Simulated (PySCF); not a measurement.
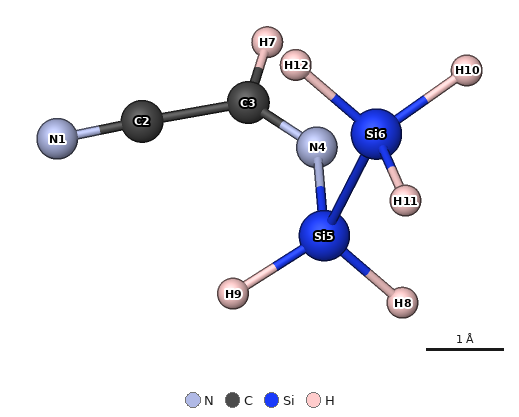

Figure 1. The starting structure (ball-and-stick view, seen at a tilt; atoms are numbered from 1 in the order of the input). Bond lengths as drawn: C–C 1.42 Å, C–H 1.12 Å, C–N 1.14 to 1.22 Å, H–Si 1.44 to 1.48 Å, N–Si 1.74 Å and Si–Si 2.33 Å.

**Run report: C₂H₆N₂Si₂, geometry relaxation**

The run: geometry relaxation of C₂H₆N₂Si₂. Method and program: PBE0-D3(BJ)/def2-SVP geometry optimisation, gas phase (PySCF 2.14.0).

Output
```
step   0  E = -767.47119386  max force = 0.061709
step   1  E = -767.48099058  max force = 0.021040
step   2  E = -767.48197947  max force = 0.006259
step   3  E = -767.48189130  max force = 0.009330
step   4  E = -767.48225611  max force = 0.004702
step   5  E = -767.48233531  max force = 0.002765
step   6  E = -767.48238006  max force = 0.000917
step   7  E = -767.48239020  max force = 0.000670
step   8  E = -767.48239835  max force = 0.000412
optimisation converged
```

Trajectory as extended XYZ (Å, eV, eV/Å), 9 frames, from step=0 to step=8
```
12
Properties=species:S:1:pos:R:3:forces:R:3 step=0 energy=-20883.95491
N     2.6823    1.4899   -1.6329    0.7657   1.3675  -2.1970
C     2.3630    0.9226   -0.6983   -0.4250  -0.5150   0.9158
C     1.9529    0.1900    0.4438    3.1732   1.5059   1.3719
N     1.0004   -0.5615    0.5168   -3.0306  -1.9662   0.3816
Si   -0.3575   -0.9511   -0.5058    0.1485   0.0307   0.9307
Si   -2.0946    0.2109    0.5203   -0.1191  -0.3313   0.1380
H     2.6267    0.3127    1.3267   -0.0327   0.0914  -0.2295
H    -0.3856   -2.3904   -0.3221   -0.4072  -0.8155  -0.0542
H    -0.2173   -0.6412   -1.9083    0.0790   0.3311  -1.0663
H    -2.1976   -0.0469    1.9703    0.1618  -0.1783   0.3213
H    -3.3651   -0.2204   -0.0712   -0.4995  -0.1393  -0.3135
H    -1.9681    1.6571    0.3515    0.1858   0.6189  -0.1990
12
Properties=species:S:1:pos:R:3:forces:R:3 step=1 energy=-20884.22150
N     2.4258    1.4248   -1.7794   -0.0872  -0.0276   0.0616
C     2.0920    0.8550   -0.8259    0.1256   0.0279  -0.1463
C     1.7184    0.1284    0.3714   -1.0819  -0.6052  -0.0832
N     0.7257   -0.6697    0.4645    0.9120   0.5856   0.2069
Si   -0.5732   -1.1632   -0.5956   -0.3120   0.0463  -0.3822
Si   -2.4928   -0.1184    0.2738    0.1918   0.0893   0.0208
H     2.3592    0.3334    1.2413    0.1141  -0.0476   0.1154
H    -0.7460   -2.6384   -0.4689    0.1514  -0.0131   0.0198
H    -0.3901   -0.7991   -2.0467    0.0552  -0.0543   0.1286
H    -2.5600   -0.4428    1.7295   -0.0607   0.0522   0.0220
H    -3.7426   -0.5750   -0.4053    0.0408  -0.0541  -0.0351
H    -2.3401    1.3559    0.0709   -0.0491   0.0007   0.0717
12
Properties=species:S:1:pos:R:3:forces:R:3 step=2 energy=-20884.24841
N     2.2847    1.4193   -1.7955   -0.0762  -0.0109  -0.0005
C     2.0123    0.8451   -0.8261    0.2209   0.1481  -0.0039
C     1.7000    0.1161    0.3895   -0.2627  -0.2748  -0.1845
N     0.7276   -0.6867    0.4942    0.2882   0.0896   0.3218
Si   -0.5585   -1.1631   -0.5923   -0.2509  -0.0109  -0.1740
Si   -2.4661   -0.0947    0.2684    0.0648   0.0167   0.0048
H     2.3975    0.2842    1.2292   -0.0313   0.0535   0.0028
H    -0.6963   -2.6423   -0.4709    0.0409   0.0002   0.0017
H    -0.3291   -0.7967   -2.0291    0.0268  -0.0055   0.0259
H    -2.5816   -0.4185    1.7218   -0.0203   0.0215  -0.0016
H    -3.6952   -0.5537   -0.4459    0.0036  -0.0226  -0.0208
H    -2.3193    1.3821    0.0863   -0.0038  -0.0049   0.0283
12
Properties=species:S:1:pos:R:3:forces:R:3 step=3 energy=-20884.24601
N     2.2466    1.5112   -1.7612    0.0038   0.0433  -0.0041
C     1.9976    0.8805   -0.8217   -0.1490  -0.1991  -0.0996
C     1.6859    0.0802    0.3531    0.4797   0.3854   0.3893
N     0.7308   -0.7231    0.5004   -0.2246  -0.2342  -0.1198
Si   -0.5686   -1.1930   -0.5862   -0.0615  -0.0298   0.0172
Si   -2.4475   -0.0782    0.2690   -0.0598  -0.0339  -0.0132
H     2.3855    0.2507    1.1938    0.0465   0.0374  -0.0656
H    -0.6865   -2.6722   -0.4488   -0.0539   0.0041  -0.0147
H    -0.3115   -0.8447   -2.0174   -0.0060   0.0322  -0.0640
H    -2.5967   -0.3782    1.7246    0.0129  -0.0139  -0.0115
H    -3.6680   -0.5387   -0.4606   -0.0176   0.0117  -0.0009
H    -2.2915    1.3964    0.0846    0.0293  -0.0034  -0.0131
12
Properties=species:S:1:pos:R:3:forces:R:3 step=4 energy=-20884.25593
N     2.1938    1.4835   -1.7767   -0.0208   0.0203  -0.0040
C     1.9733    0.8640   -0.8225    0.0251  -0.0848  -0.0299
C     1.6963    0.0800    0.3715    0.1465   0.2418   0.1259
N     0.7375   -0.7252    0.5128   -0.0624  -0.1595   0.0106
Si   -0.5598   -1.1863   -0.5845   -0.0221  -0.0141   0.0280
Si   -2.4441   -0.0764    0.2650   -0.0489  -0.0252  -0.0131
H     2.4040    0.2615    1.2024    0.0070  -0.0025  -0.0501
H    -0.6845   -2.6659   -0.4584   -0.0413   0.0039  -0.0113
H    -0.2947   -0.8270   -2.0128   -0.0058   0.0225  -0.0383
H    -2.6019   -0.3872    1.7172    0.0091  -0.0107  -0.0075
H    -3.6616   -0.5289   -0.4752   -0.0093   0.0106  -0.0014
H    -2.2820    1.3988    0.0908    0.0231  -0.0023  -0.0089
12
Properties=species:S:1:pos:R:3:forces:R:3 step=5 energy=-20884.25809
N     2.2153    1.4303   -1.8042   -0.0138  -0.0011   0.0019
C     1.9882    0.8428   -0.8312   -0.0004   0.0386   0.0185
C     1.6964    0.1026    0.3867    0.0093  -0.1422  -0.0932
N     0.7397   -0.7120    0.5255    0.0366   0.0546   0.0537
Si   -0.5566   -1.1712   -0.5792    0.0000   0.0162  -0.0160
Si   -2.4569   -0.0861    0.2665   -0.0059  -0.0039  -0.0038
H     2.4121    0.2842    1.2082   -0.0308   0.0350   0.0308
H    -0.6890   -2.6518   -0.4739    0.0016   0.0013   0.0026
H    -0.2931   -0.7903   -2.0050   -0.0019  -0.0024   0.0058
H    -2.6187   -0.4188    1.7131   -0.0043  -0.0012   0.0002
H    -3.6699   -0.5296   -0.4867    0.0053   0.0039  -0.0038
H    -2.2912    1.3908    0.1098    0.0043   0.0011   0.0032
12
Properties=species:S:1:pos:R:3:forces:R:3 step=6 energy=-20884.25931
N     2.1693    1.4440   -1.7990   -0.0092   0.0035  -0.0009
C     1.9677    0.8436   -0.8284    0.0375   0.0031   0.0140
C     1.7012    0.0881    0.3863   -0.0217   0.0421  -0.0472
N     0.7469   -0.7266    0.5321   -0.0111  -0.0368   0.0336
Si   -0.5515   -1.1778   -0.5760    0.0145   0.0021  -0.0014
Si   -2.4476   -0.0806    0.2623   -0.0085  -0.0012  -0.0018
H     2.4120    0.2863    1.2086    0.0013  -0.0148   0.0016
H    -0.6919   -2.6576   -0.4734   -0.0024   0.0007   0.0031
H    -0.2800   -0.7961   -1.9997   -0.0038  -0.0018   0.0014
H    -2.6228   -0.4143    1.7070   -0.0034  -0.0038  -0.0006
H    -3.6581   -0.5133   -0.5011    0.0033   0.0056  -0.0029
H    -2.2690    1.3953    0.1107    0.0035   0.0013   0.0010
12
Properties=species:S:1:pos:R:3:forces:R:3 step=7 energy=-20884.25958
N     2.1587    1.4570   -1.7916   -0.0037   0.0030   0.0015
C     1.9629    0.8490   -0.8245    0.0122  -0.0107   0.0057
C     1.7009    0.0849    0.3858    0.0000   0.0344  -0.0109
N     0.7485   -0.7319    0.5339   -0.0018  -0.0282   0.0032
Si   -0.5507   -1.1821   -0.5739    0.0031   0.0059   0.0028
Si   -2.4455   -0.0783    0.2591   -0.0049  -0.0002  -0.0016
H     2.4164    0.2774    1.2054   -0.0027  -0.0062   0.0002
H    -0.6953   -2.6614   -0.4693   -0.0005   0.0012   0.0029
H    -0.2774   -0.8029   -1.9978   -0.0017  -0.0013  -0.0006
H    -2.6274   -0.4115    1.7032   -0.0033  -0.0033  -0.0016
H    -3.6547   -0.5060   -0.5089    0.0006   0.0047  -0.0034
H    -2.2601    1.3969    0.1081    0.0028   0.0005   0.0018
12
Properties=species:S:1:pos:R:3:forces:R:3 step=8 energy=-20884.25981
N     2.1434    1.4650   -1.7840    0.0049   0.0006   0.0022
C     1.9564    0.8506   -0.8192   -0.0126  -0.0095   0.0004
C     1.7003    0.0807    0.3884    0.0107   0.0062   0.0174
N     0.7517   -0.7408    0.5387    0.0022  -0.0018  -0.0212
Si   -0.5484   -1.1861   -0.5709   -0.0038   0.0032   0.0039
Si   -2.4430   -0.0747    0.2535    0.0030   0.0020   0.0002
H     2.4188    0.2708    1.2059   -0.0014   0.0006   0.0007
H    -0.6997   -2.6647   -0.4675    0.0011   0.0002   0.0028
H    -0.2703   -0.8067   -1.9936   -0.0010  -0.0023  -0.0028
H    -2.6394   -0.4132    1.6946   -0.0034  -0.0024  -0.0024
H    -3.6484   -0.4898   -0.5268   -0.0007   0.0031  -0.0041
H    -2.2452    1.3998    0.1105    0.0010   0.0003   0.0031
```

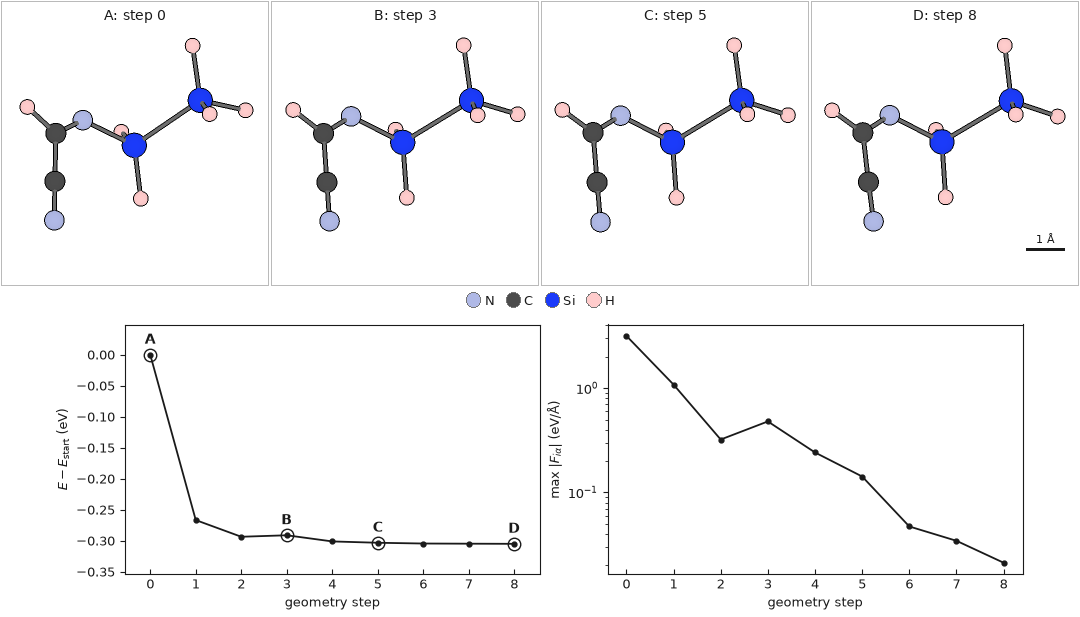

Figure 2. Frames of the relaxation (ball-and-stick view, seen at a tilt) above the curves, on which the letters mark them (steps are counted from 0).

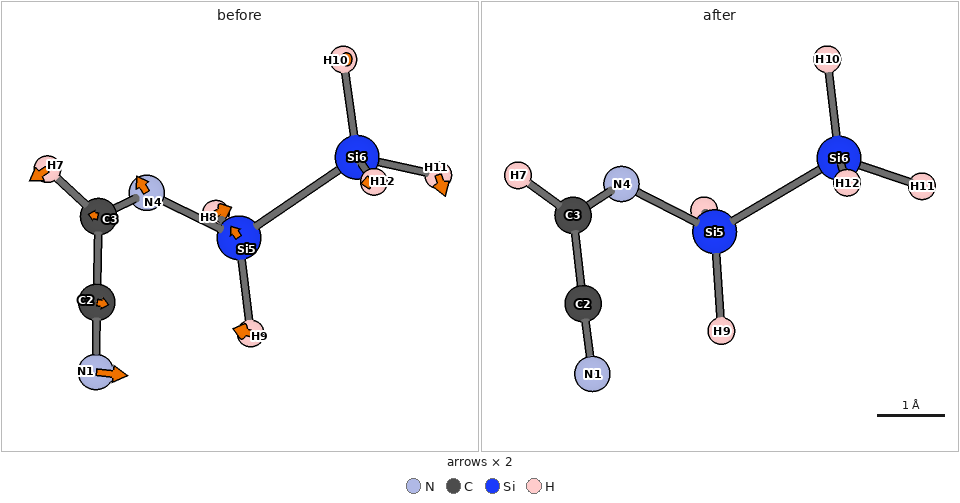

Figure 3. Before (left) and after (right) the relaxation, at one scale (ball-and-stick view, seen at a tilt). The orange arrows give the displacements, magnified 2 times. The energy falls by 0.305 eV in 8 geometry steps. Largest force component: 3.2 eV/Å at the start, 0.021 eV/Å at the end. N1 moves most after the best rigid fit: 0.25 Å. Largest moves by element: N 0.25 Å, H 0.18 Å, Si 0.11 Å, C 0.10 Å. Among the contacts that change: Si5–H9 1.443 → 1.498 Å, C3–N4 1.215 → 1.264 Å, Si5–H8 1.451 → 1.490 Å, C2–C3 1.418 → 1.455 Å. Among the angles that change: N4–Si5–H8 99.3° → 106.3°, C3–N4–Si5 135.5° → 129.9°, Si6–Si5–H8 115.1° → 111.3°. (Atoms are counted from 1 in the order of the input.)

The run was set up as follows.

The input
```
{"job": {"xc": "PBE0", "basis": "def2-SVP", "d3": "d3bj", "grid": 1, "shake": 0.01, "kind": "geom"}, "charge": 0, "multiplicity": 1}
N      2.682290     1.489910    -1.632900
C      2.363050     0.922650    -0.698300
C      1.952900     0.190010     0.443830
N      1.000400    -0.561520     0.516840
Si    -0.357540    -0.951130    -0.505780
Si    -2.094580     0.210940     0.520340
H      2.626720     0.312700     1.326680
H     -0.385560    -2.390370    -0.322080
H     -0.217300    -0.641220    -1.908300
H     -2.197560    -0.046870     1.970310
H     -3.365050    -0.220440    -0.071190
H     -1.968080     1.657060     0.351520
```

The first line tells a small driver script what to run in PySCF; the rest is the geometry in Å.

Launched with:
```bash
OMP_NUM_THREADS=1 python <driver script> task.json out
```

Results in brief

- outcome: converged
- total energy: −767.482398 hartree
- dipole moment: 1.89 D
- point group: C1
- hardware: 1 CPU thread, shared host
- wall time: 77 s
- peak memory: 0.52 GiB

Hardware: one thread of Arm Neoverse N1. The machine was shared with other jobs.
